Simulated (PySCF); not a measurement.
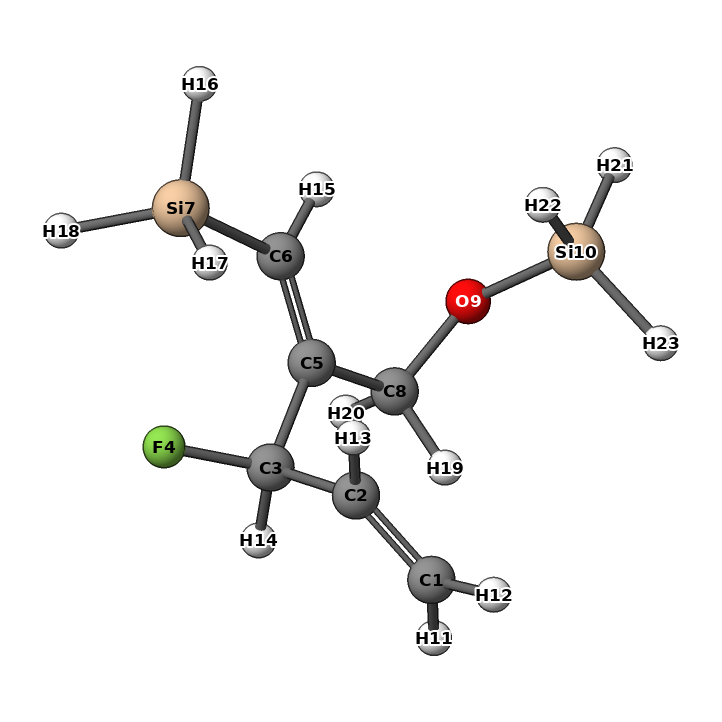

The questions are on isotropic NMR shieldings of the H atoms. The computed structure is the end point of a GFN2-xTB optimisation. No frequency run is at hand to confirm it as a minimum. Method: GIAO PBE0/pcSseg-1 NMR shielding, non-relativistic, gas phase (PySCF 2.14.0).

List the isotropic NMR shieldings of the H atoms.

```csv
atom,σ (ppm)
H11,26.30
H12,26.24
H13,25.24
H14,26.67
H15,25.34
H16,27.66
H17,27.31
H18,27.30
H19,27.77
H20,26.99
H21,26.96
H22,26.90
H23,27.11
```

The geometry is semi-empirical. Around Si such bond lengths and angles can be off by a tenth of an ångström or more and by several degrees, and values that hang on the shape move with them.

Timing: the PBE0/pcSseg-1 NMR shielding run behind this (23 atoms in its input) took 2.1 min (wall time) on one thread of Arm Neoverse N1, with a peak memory of 1.2 GiB. The host was shared with other jobs.
